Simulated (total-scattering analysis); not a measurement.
# G(r) of amorphous Zr

Amorphous Zr at 300 K, in a periodic box of 1000 atoms; classical molecular dynamics, EAM Zr potential (Mendelev and Ackland, Philos. Mag. Lett. 87, 349 (2007)). The density is 6.42 g/cm³. All curves are averages over 8.4 ps. How it was made: 1000 atoms placed at random at 6.06 g/cm³, melted at 2870 K for 8 ps, cooled at 50 K/ps. So fast a quench leaves no time for crystals.

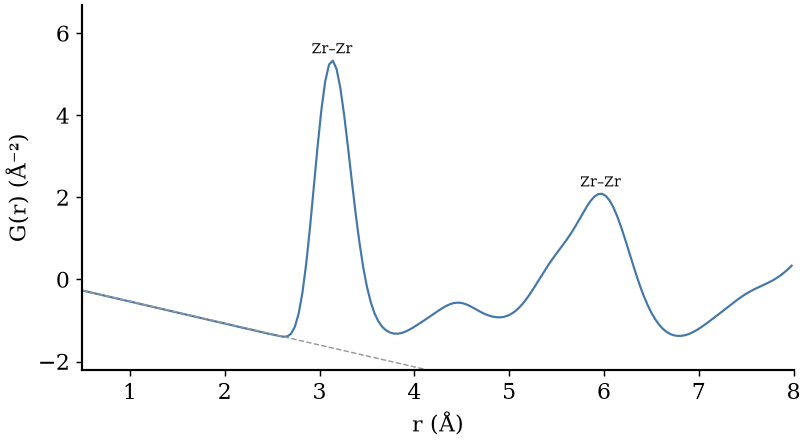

The first peak marks the nearest neighbours, whose g(r) is highest at 3.11 Å; up to the first minimum of g(r), at 3.78 Å, there are 11.0 of them. g(r) is still 0.3 there, so the count depends on where the shell is taken to end. Further peaks are lower, because the order fades with distance. At small r no two atoms meet, and G(r) follows −4πρ₀r (dashed) with ρ₀ = 0.0424 atoms per Å³. Measured curves are checked by that slope. The curve includes the broadening of a measurement up to Q = 22 Å⁻¹ with a Lorch window.

Unless a measurement is named, the values are calculated.

The run (LAMMPS, dynamics of 50277 steps in all, Zr, 1000 atoms) took 1.9 min on 1 thread of Arm Neoverse V1, shared host.
